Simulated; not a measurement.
# Simulated STM of Au(110)-(2x1)-Bi, hollow site, part 3 of 3

Aim: Tersoff-Hamann images and vacuum spectra of Au(110)-(2x1)-Bi, hollow site.

Plane-wave DFT, PBE, built-in PAW (the session's first sound run).

So far, work function, upper face (eV): step 2 (relaxation, PBE) 3.88; step 3 (images and spectra, PBE) 3.85; step 4 (another functional: hamiltonian.xc = "r2scan") 3.96.

## 5. Another functional: hamiltonian.xc = "rpbe"

This step: plane-wave DFT, RPBE, built-in PAW; Tersoff-Hamann images, but for the change named below.

The geometry is kept and the functional is RPBE; other changes against the main runs: but for the change named below files.

The input, input.yaml:

```yaml
crystal:
  lattice:
    - [4.08, 0.0, 0.0]
    - [0.0, 5.7699913345, 0.0]
    - [0.0, 0.0, 24.234854468]
  atoms:
    - { symbol: Au, position: [0.0, 0.0, 0.350734518] }
    - { symbol: Au, position: [0.0, 0.5, 0.350734518] }
    - { symbol: Au, position: [0.5, 0.25, 0.4102561394] }
    - { symbol: Au, position: [0.5, 0.75, 0.4102561394] }
    - { symbol: Au, position: [0.0, -0.0041241552, 0.4746409858] }
    - { symbol: Au, position: [0.0, 0.5041241552, 0.4746409858] }
    - { symbol: Au, position: [0.5, 0.25, 0.5328831757] }
    - { symbol: Au, position: [0.5, 0.75, 0.540879417] }
    - { symbol: Au, position: [0.0, -0.0084290096, 0.6014281822] }
    - { symbol: Au, position: [0.0, 0.5084290096, 0.6014281822] }
    - { symbol: Bi, position: [0.5, 0.25, 0.6589795622] }
kpoints:
  mp_grid: { grid: [14, 10, 1] }
hamiltonian:
  xc: rpbe
scf:
  occupations: { method: fermi_dirac, width: 0.05 }
  convergence: { dr2_threshold: 1.0e-09 }
  n_extra_bands: 23
efield:
  axis: 3
  dipole_correction: true
  ramp_position: 0.97
  ramp_width: 0.06
output:
  band_densities: [{ e_range: [-0.5, 0] }, { e_range: [0, 0.5] }]
  write_potential: true
  write_density: true
  volumetric_format: npy
```

Command:

```bash
dft run input.yaml --threads 4 --pin off --max-ram 12288MiB --backend cpu --events-out ev --progress --plain --runs-dir out
```

Numbers of over 12 decimals in the logs are rounded to 6 here.

The log of the run:

```text
[...]
Crystal: 11 atoms, lattice volume = 570.526 Å³
Basis set: ecut = 420 eV, 11183 PW (Γ)
Bands: 126, of which v1, the nominal top of the filled ones, is band 103 counted from 1 (102 counted from 0)
Symmetry: 4 space group operations
[...]
k-points: 48 of 140
[...]
SCF iter   1: F=—  HF=-144045.435764 eV  |F-HF|=—  |Δ(HF+E_count)|=         —  Δρ=3.15e-3  dr2=5.24e-1  ethr=1.77e-3  p=0.083 e·Å  D=2.63e-2 V/Å  ΔV_dip=-0.64 eV  dr2_dipole=1.96e-1  V_vac-E_F(+/−)=3.74/4.37 eV  ⟨swp⟩=7.1  Hψ=24709  notcnv=0  defer=388
[...]
SCF iter  10: F=-144045.424626 eV  HF=-144045.424626 eV  |F-HF|=2.33e-10  |Δ(HF+E_count)|=   2.33e-9  Δρ=1.80e-7  dr2=3.00e-10  ethr=1.00e-12  p=0.129 e·Å  D=4.10e-2 V/Å  ΔV_dip=-0.99 eV  dr2_dipole=2.56e-11  V_vac-E_F(+/−)=3.73/4.72 eV  ⟨swp⟩=16.7  Hψ=26041  notcnv=0
SCF 1 converged in 10 iterations: F = -144045.424626 eV  dr2 = 3.00e-10
[...]
SCF converged after 10 iterations
Free energy (F): -144045.424626 eV
[...]
Internal energy: -144045.394024 eV  (E = F + TS)
E sigma→0 (E₀):  -144045.409325 eV
Entropy (-TS):   -0.030602 eV (-2.782 meV/atom)
Fermi energy:    4.039867 eV
Dipole field:    D = 0.041018 V/Å  (p = 0.129326 e·Å, saw-weighted, corrected)
Work function:   Φ+ = 3.7267 eV   Φ− = 4.7208 eV
[...]
--- Band table (eV; the first three rows and the last of 48) ---
  k-point 0: bands = [... 99 lower, 3.5290, 3.5395, 4.1907, 4.2085, 4.3380, 4.7361, 5.0544, 5.3367, ... 19 higher]
  k-point 1: bands = [... 99 lower, 2.9944, 3.3766, 3.7334, 4.2573, 4.4850, 5.1145, 5.1583, 5.8546, ... 19 higher]
  k-point 2: bands = [... 99 lower, 2.4595, 2.6925, 3.1869, 4.1968, 4.9220, 5.4077, 5.6764, 6.3257, ... 19 higher]
  k-point 47: bands = [... 99 lower, 2.7516, 3.0475, 3.3267, 3.7098, 3.8253, 4.3879, 4.9244, 5.3376, ... 19 higher]
--- Band densities, each state counted as filled ---
  window                                       electrons  max residual (eV)  cut levels
  e_range: [-0.5, 0]                            1.771429             4.8e-6           0
  e_range: [0, 0.5]                             2.257143             1.8e-4           0
```

Wall time 2.7 min (4 threads of Arm Neoverse V1, shared host); peak memory 4 GiB.

Numbers from this step:

```yaml
energy_at_zero_smearing: -144045.4093 eV
work_function_upper_face: 3.727 eV
work_function_lower_face: 4.721 eV
dipole_along_the_normal: 0.1293 e·Å
decay_constant_at_minus_0p5_v: 1.082 Å⁻¹
decay_constant_at_plus_0p5_v: 0.9778 Å⁻¹
step_between_the_vacuum_levels: -0.9940 eV
```

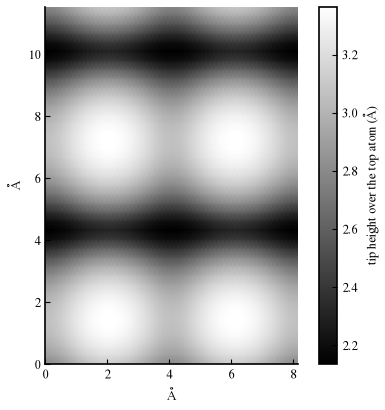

Tip height over the top atom over a1 and a2. Constant current at the density 1.011e-04 e/Å^3, sample bias -0.5 V. The cell is repeated, with its origin at the lower left corner.

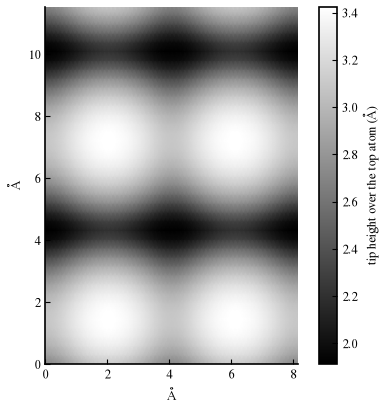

Tip height over the top atom over a1 and a2. Constant current at the density 2.412e-04 e/Å^3, sample bias +0.5 V. The cell is repeated, with its origin at the lower left corner.

The work function comes to 3.73 eV, -0.12 eV from the first level.

## 6. Varying the input

This step: plane-wave DFT, PBE, built-in PAW; Tersoff-Hamann images.

A run with a changed input: it repeats the earlier run that gave the images with kpoints.mp_grid.grid from [14, 10, 1] to [4, 3, 1]; its output block differs too.

input.yaml, as its differences from that of step 5:

```diff
@@ -18,5 +18,5 @@
 kpoints:
-  mp_grid: { grid: [14, 10, 1] }
+  mp_grid: { grid: [4, 3, 1] }
 hamiltonian:
-  xc: rpbe
+  xc: pbe
 scf:
```

The log of the run:

```text
[...]
Crystal: 11 atoms, lattice volume = 570.526 Å³
Basis set: ecut = 420 eV, 11183 PW (Γ)
Bands: 126, of which v1, the nominal top of the filled ones, is band 103 counted from 1 (102 counted from 0)
Symmetry: 4 space group operations
[...]
k-points: 6 of 12
[...]
SCF iter   1: F=—  HF=-143887.806495 eV  |F-HF|=—  |Δ(HF+E_count)|=         —  Δρ=3.20e-3  dr2=4.30e-1  ethr=1.77e-3  p=0.083 e·Å  D=2.63e-2 V/Å  ΔV_dip=-0.64 eV  dr2_dipole=1.67e-3  V_vac-E_F(+/−)=3.82/4.46 eV  ⟨swp⟩=7.0  Hψ=3105  notcnv=0  defer=45
[...]
SCF iter  10: F=-143887.791410 eV  HF=-143887.791410 eV  |F-HF|=1.11e-9  |Δ(HF+E_count)|=   2.03e-8  Δρ=2.82e-7  dr2=6.92e-10  ethr=1.00e-12  p=0.116 e·Å  D=3.69e-2 V/Å  ΔV_dip=-0.89 eV  dr2_dipole=6.54e-12  V_vac-E_F(+/−)=3.99/4.88 eV  ⟨swp⟩=18.0  Hψ=3576  notcnv=0
SCF 1 converged in 10 iterations: F = -143887.791410 eV  dr2 = 6.92e-10
[...]
SCF converged after 10 iterations
Free energy (F): -143887.791410 eV
[...]
Internal energy: -143887.752014 eV  (E = F + TS)
E sigma→0 (E₀):  -143887.771712 eV
Entropy (-TS):   -0.039397 eV (-3.582 meV/atom)
Fermi energy:    3.873117 eV
Dipole field:    D = 0.036922 V/Å  (p = 0.116412 e·Å, saw-weighted, corrected)
Work function:   Φ+ = 3.9856 eV   Φ− = 4.8804 eV
[...]
--- Band table (eV; the first three rows and the last of 6) ---
  k-point 0: bands = [... 99 lower, 3.4246, 3.4830, 3.9414, 3.9759, 4.1308, 4.5028, 4.9496, 5.0685, ... 19 higher]
  k-point 1: bands = [... 99 lower, 2.0420, 2.1115, 2.7296, 4.0024, 5.0888, 5.7038, 5.8136, 7.0105, ... 19 higher]
  k-point 2: bands = [... 99 lower, 2.8116, 3.5749, 3.6176, 3.9927, 4.4583, 4.5711, 5.0666, 5.7653, ... 19 higher]
  k-point 5: bands = [... 99 lower, 2.6713, 2.6977, 3.1603, 3.4057, 4.0006, 4.0961, 4.6460, 5.1447, ... 19 higher]
--- Band densities, each state counted as filled ---
  window                                       electrons  max residual (eV)  cut levels
  e_range: [-0.5, 0]                            2.833333             2.3e-6           0
  e_range: [0, 0.5]                             2.000000             8.9e-5           0
```

Run time: 18 s. Hardware: 4 threads; peak memory 1.8 GiB; 71 s of CPU time.

| quantity | this run | earlier run | difference |
| --- | --- | --- | --- |
| work function, upper face (eV) | 3.986 | 3.850 | 0.14 |
| work function, lower face (eV) | 4.880 | 4.900 | -0.019 |
| dipole along the normal (e·Å) | 0.1164 | 0.1366 | -0.020 |
| decay constant at -0.5 V (Å⁻¹) | 1.094 | 1.108 | -0.014 |
| corrugation at -0.5 V, setpoint from 3 Å (Å) | 1.239 | 1.196 | 0.043 |
| decay constant at +0.5 V (Å⁻¹) | 1.067 | 1.007 | 0.060 |
| corrugation at +0.5 V, setpoint from 3 Å (Å) | 1.101 | 1.467 | -0.37 |

What moves beyond 0.01 in its unit (for the dipole 0.5 % and 5e-5 e·Å, for corrugations under 0.1 Å a tenth of their size): corrugation at +0.5 V, setpoint from 3 Å (-0.367 Å), dipole along the normal (-0.0201 e·Å), work function, upper face (+0.136 eV), decay constant at +0.5 V (+0.0597 Å⁻¹) and corrugation at -0.5 V, setpoint from 3 Å (+0.043 Å), among others.

The change shows in the results, which are not taken further.

## 7. Varying the input: magnetization = {"spin_polarized": true}

This step: plane-wave DFT, PBE, built-in PAW; Tersoff-Hamann images, but for the change named below.

Another changed input: it repeats the earlier run that gave the images with magnetization to spin_polarized: true; its output block differs too.

input.yaml, the sections that differ from step 6:

```yaml
crystal:
  lattice:
    - [4.08, 0.0, 0.0]
    - [0.0, 5.7699913345, 0.0]
    - [0.0, 0.0, 24.234854468]
  atoms:
    - { symbol: Au, position: [0.0, 0.0, 0.350734518], spin: 1.0 }
    - { symbol: Au, position: [0.0, 0.5, 0.350734518], spin: 1.0 }
    - { symbol: Au, position: [0.5, 0.25, 0.4102561394], spin: 2.0 }
    - { symbol: Au, position: [0.5, 0.75, 0.4102561394], spin: 2.0 }
    - { symbol: Au, position: [0.0, -0.0041241552, 0.4746409858], spin: 1.0 }
    - { symbol: Au, position: [0.0, 0.5041241552, 0.4746409858], spin: 2.0 }
    - { symbol: Au, position: [0.5, 0.25, 0.5328831757], spin: 1.0 }
    - { symbol: Au, position: [0.5, 0.75, 0.540879417], spin: 2.0 }
    - { symbol: Au, position: [0.0, -0.0084290096, 0.6014281822], spin: 1.0 }
    - { symbol: Au, position: [0.0, 0.5084290096, 0.6014281822], spin: 3.0 }
    - { symbol: Bi, position: [0.5, 0.25, 0.6589795622], spin: 3.0 }
kpoints:
  mp_grid: { grid: [14, 10, 1] }
magnetization:
  spin_polarized: true
# hamiltonian, scf, efield, output: as in step 6
```

The log of the run:

```text
Warning: the band count 126 (scf.n_extra_bands) hosts the net moment |M| = 19.0000 μB (N_el = 205) but caps the reachable moment at 2·n_bands − N_el = 47.0000 μB, below the 135 bands that the automatic rule leaves for it — a moment growing past the seed, or the majority channel's smearing tail, pins there with fewer empty majority states than that count leaves; raise or omit scf.n_extra_bands unless the cap is intended
[...]
Crystal: 11 atoms, lattice volume = 570.526 Å³
Basis set: ecut = 420 eV, 11183 PW (Γ)
Bands: 126, of which v1, the nominal top of the filled ones, is band 103 counted from 1 (102 counted from 0)
Symmetry: 2 space group operations
k-points: 48 of 140 (time reversal used)
[...]
Starting moments: Σ|m| = 19 μB on 11 of 11 sites
[...]
SCF iter   1: F=—  HF=-143885.551007 eV  |F-HF|=—  |Δ(HF+E_count)|=         —  Δρ=7.27e-2 (↑7.27e-2 ↓4.78e-2)  dr2=1.03e1  dr2_m=1.79e1  M=1.684 μB ∫|m|=1.922 μB  β_m=0.30  ethr=3.10e-3  p=0.000 e·Å  D=1.79e-7 V/Å  ΔV_dip=-0.00 eV  dr2_dipole=6.59e-2  V_vac-E_F(+/−)=4.24/4.24 eV  ⟨swp⟩=8.7  Hψ=54186  notcnv=0  defer=24
[...]
spin=Collinear: LDOS preconditioning applied to the charge; magnetization (m = ρ↑ − ρ↓) channel mixes plain (no charge-response kernel on spin).
SCF iter   2: F=—  HF=-143885.732706 eV  |F-HF|=—  |Δ(HF+E_count)|=   1.82e-1  Δρ=4.82e-2 (↑4.82e-2 ↓3.85e-2)  dr2=2.43e0  dr2_m=9.54e0  M=1.104 μB ∫|m|=1.375 μB  β_m=0.30  ethr=3.10e-3  p=0.041 e·Å  D=1.31e-2 V/Å  ΔV_dip=-0.32 eV  dr2_dipole=2.20e-2  V_vac-E_F(+/−)=4.21/4.53 eV  ⟨swp⟩=2.5  Hψ=20590  notcnv=0  defer=1152  κ⁻¹=1.0e0(r=1)
[...]
SCF iter   7: F=—  HF=-143887.747182 eV  |F-HF|=—  |Δ(HF+E_count)|=   9.37e-2  Δρ=8.51e-3 (↑8.51e-3 ↓8.50e-3)  dr2=8.87e-5  dr2_m=3.78e-1  M=0.209 μB ∫|m|=0.325 μB  β_m=0.33  ethr=3.27e-7  p=0.134 e·Å  D=4.26e-2 V/Å  ΔV_dip=-1.03 eV  dr2_dipole=8.47e-6  V_vac-E_F(+/−)=3.88/4.91 eV  ⟨swp⟩=3.1  Hψ=27722  notcnv=0  defer=1159
[...]
spin-set hold released at iteration 7 (site moments contracting): the magnetisation degrees of freedom join the quasi-Newton model from the next iteration; the mixer history was flushed
SCF iter   8: F=—  HF=-143887.799332 eV  |F-HF|=—  |Δ(HF+E_count)|=   5.21e-2  Δρ=5.96e-3 (↑5.95e-3 ↓5.96e-3)  dr2=7.86e-5  dr2_m=1.85e-1  M=0.153 μB ∫|m|=0.247 μB  β_m=0.65  ethr=4.33e-8  p=0.135 e·Å  D=4.28e-2 V/Å  ΔV_dip=-1.04 eV  dr2_dipole=6.63e-6  V_vac-E_F(+/−)=3.87/4.91 eV  ⟨swp⟩=3.0  Hψ=27996  notcnv=0  defer=1159
density mixer auto → msr1: a metal under ldos (density of states about μ 0.52 of a free-electron gas's, 126 screened modes)
SCF iter   9: F=—  HF=-143887.852424 eV  |F-HF|=—  |Δ(HF+E_count)|=   5.31e-2  Δρ=1.67e-4 (↑1.67e-4 ↓1.64e-4)  dr2=1.00e-5  dr2_m=1.41e-4  M=0.009 μB ∫|m|=0.033 μB  β_m=0.82  ethr=3.83e-8  p=0.136 e·Å  D=4.32e-2 V/Å  ΔV_dip=-1.05 eV  dr2_dipole=2.60e-7  V_vac-E_F(+/−)=3.85/4.90 eV  ⟨swp⟩=4.0  Hψ=31030  notcnv=0  defer=1159
[...]
SCF iter  16: F=-143887.853345 eV  HF=-143887.853345 eV  |F-HF|=5.24e-10  |Δ(HF+E_count)|=  6.11e-10  Δρ=6.04e-8 (↑5.87e-8 ↓6.04e-8)  dr2=5.76e-11  dr2_m=9.60e-12  M=0.000 μB ∫|m|=0.000 μB  ethr=1.00e-12  p=0.137 e·Å  D=4.33e-2 V/Å  ΔV_dip=-1.05 eV  dr2_dipole=3.74e-15  V_vac-E_F(+/−)=3.85/4.90 eV  ⟨swp⟩=1.2  Hψ=29777  notcnv=0
SCF 1 converged in 16 iterations: F = -143887.853345 eV  dr2 = 5.76e-11
[...]
WARN: the starting moments were not kept: the SCF closed with an absolute magnetisation of 8.5e-6 μB, where they sum to 19 μB in size (11 sites). That is at most 0.1 of that sum. Measured as dr2_m measures the in/out step, that magnetisation stands 1.3e-12 eV from none, at or under the dr2_threshold of 1.0e-9 eV: it is no larger than a step whose dr2_m would equal this threshold. The system may hold no moment; this S [...]
[...]
SCF converged after 16 iterations
Magnetization: 0.0000 μB (102.5000 up, 102.5000 down)
Absolute magnetization: 0.0000 μB (∫|ρ↑−ρ↓|, with the PAW one-centre terms)
[...]
Per-site moments (μB) at R_I (Å): [(-1.3800873679006603e-7, 1.190061), (-1.7708303036993142e-7, 1.190061), (-1.7882905175010124e-7, 1.190061), (-1.146080152447944e-7, 1.190061), (-2.392564354329425e-7, 1.170429), (-2.06089210388841e-7, 1.170429), (-6.154068291620301e-8, 1.188682), (-2.0964740349311177e-7, 1.185368), (-4.571501022105366e-8, 1.149937), (-1.271185315636918e-7, 1.149937), (5.397080619005909e-7, 1.190576)]
Free energy (F): -143887.853345 eV
[...]
Internal energy: -143887.822530 eV  (E = F + TS)
E sigma→0 (E₀):  -143887.837937 eV
Entropy (-TS):   -0.030815 eV (-2.801 meV/atom)
Fermi energy:    3.897384 eV
Dipole field:    D = 0.043310 V/Å  (p = 0.136553 e·Å, saw-weighted, corrected)
Work function:   Φ+ = 3.8501 eV   Φ− = 4.8997 eV
[...]
--- Band table (eV; the first three rows and the last of 96) ---
  k-point 0 ↑: bands = [... 99 lower, 3.3943, 3.3969, 4.0511, 4.0703, 4.1868, 4.5903, 4.9078, 5.1769, ... 19 higher]
  k-point 1 ↑: bands = [... 99 lower, 2.8606, 3.2435, 3.5926, 4.1112, 4.3290, 4.9692, 5.0127, 5.7000, ... 19 higher]
  k-point 2 ↑: bands = [... 99 lower, 2.3308, 2.5680, 3.0383, 4.0528, 4.7680, 5.2644, 5.5292, 6.1811, ... 19 higher]
  k-point 47 ↓: bands = [... 99 lower, 2.6237, 2.9184, 3.1916, 3.5734, 3.6931, 4.2465, 4.7762, 5.1903, ... 19 higher]
--- Band densities, each state counted as filled ---
  window                                       electrons  max residual (eV)  cut levels
  e_range: [-0.5, 0]                 0.878571 + 0.878571             9.4e-7           0
  e_range: [0, 0.5]                  1.128571 + 1.128571             4.7e-5           0
```

The job ended after 7.6 min (4 threads; peak memory 6.6 GiB; 30 min of CPU time).

Numbers from this step:

| Quantity | Value |
| --- | --- |
| energy at zero smearing | -143887.8379 eV |
| work function, upper face | 3.850 eV |
| work function, lower face | 4.900 eV |
| dipole along the normal | 0.1366 e·Å |
| decay constant at -0.5 V | 1.108 Å⁻¹ |
| corrugation at -0.5 V, setpoint from 3 Å, polarised tip | 1.196 Å |
| decay constant at +0.5 V | 1.007 Å⁻¹ |
| corrugation at +0.5 V, setpoint from 3 Å, polarised tip | 1.467 Å |
| step between the vacuum levels | -1.050 eV |

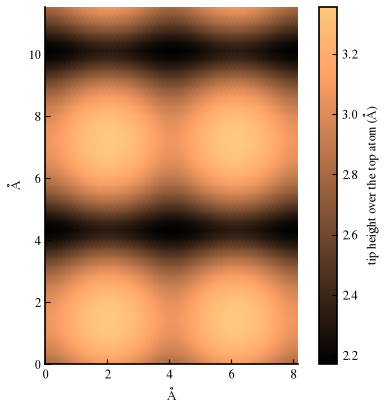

Tip height over the top atom over a1 and a2. Constant current at the density 9.042e-05 e/Å^3, sample bias -0.5 V. The cell is repeated, with its origin at the lower left corner.

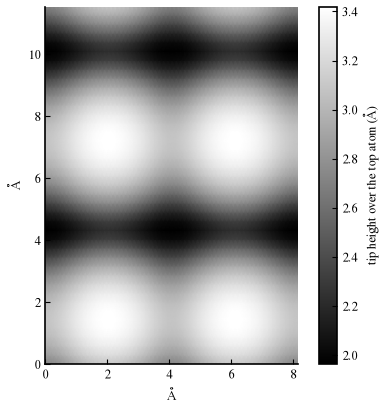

Tip height over the top atom over a1 and a2. Constant current at the density 2.137e-04 e/Å^3, sample bias +0.5 V. The cell is repeated, with its origin at the lower left corner.

| quantity | this run | earlier run | difference |
| --- | --- | --- | --- |
| work function, upper face (eV) | 3.850 | 3.850 | -1.6e-6 |
| work function, lower face (eV) | 4.900 | 4.900 | -1.9e-5 |
| dipole along the normal (e·Å) | 0.1366 | 0.1366 | -2.2e-6 |
| decay constant at -0.5 V (Å⁻¹) | 1.108 | 1.108 | 2.2e-7 |
| corrugation at -0.5 V, setpoint from 3 Å (Å) | 1.196 | 1.196 | -1.2e-7 |
| decay constant at +0.5 V (Å⁻¹) | 1.007 | 1.007 | -2.8e-6 |
| corrugation at +0.5 V, setpoint from 3 Å (Å) | 1.467 | 1.467 | -1.4e-6 |

Nothing in the table moves by 0.01 in its unit (for the dipole 0.5 % and 5e-5 e·Å). The run took 16 SCF cycles against 10.

## 8. Results

* work function: 3.85 eV
* filled states, sample bias -0.1 V, setpoint the mean density at 3 Å: corrugation 1.2 Å, highest over Bi
* filled states, sample bias -0.1 V, setpoint the mean density at 5 Å: corrugation 0.80 Å, highest over Bi
* filled states, sample bias -0.5 V, setpoint the mean density at 3 Å: corrugation 1.2 Å, highest over Bi
* filled states, sample bias -0.5 V, setpoint the mean density at 5 Å: corrugation 0.52 Å, highest over Bi
* filled states, sample bias -1 V, setpoint the mean density at 3 Å: corrugation 1.2 Å, highest over Bi
* filled states, sample bias -1 V, setpoint the mean density at 5 Å: corrugation 0.53 Å, highest over Bi
* empty states, sample bias +0.1 V, setpoint the mean density at 3 Å: corrugation 1.4 Å, highest over Bi
* empty states, sample bias +0.1 V, setpoint the mean density at 5 Å: corrugation 0.65 Å, highest over Bi
* empty states, sample bias +0.5 V, setpoint the mean density at 3 Å: corrugation 1.5 Å, highest over Bi
* empty states, sample bias +0.5 V, setpoint the mean density at 5 Å: corrugation 0.60 Å, highest over Bi
* empty states, sample bias +1 V, setpoint the mean density at 3 Å: corrugation 1.5 Å, highest over Bi
* empty states, sample bias +1 V, setpoint the mean density at 5 Å: corrugation 0.63 Å, highest over Bi

The bright spots lie over Bi in the filled states and over Bi in the empty states, with corrugations from 0.52 to 1.5 Å. Between 3 and 5 Å the density falls as exp(−2κz) with κ from 0.99 to 1.14 Å⁻¹, so the current drops by a factor of 7.3 to 9.7 per ångström. Windows of 0.1 eV or less hold few states of the mesh, so their images are sensitive to sampling. The Tersoff-Hamann model takes an s-wave tip and leaves out forces between tip and sample. The in-plane cell was held at the value typed in, not relaxed. Spin-orbit coupling is left out, which matters for the bands of elements this heavy.

[Logs are printed without paths, hosts, clocks, repeated set-up lines and the standing remarks that a program may print on its own settings, such as how far it seeks lower states.]

[Hosts, paths, dates, database ids (printed as entryN), source tags and the programs' standing remarks are cut or masked in the printed files.]
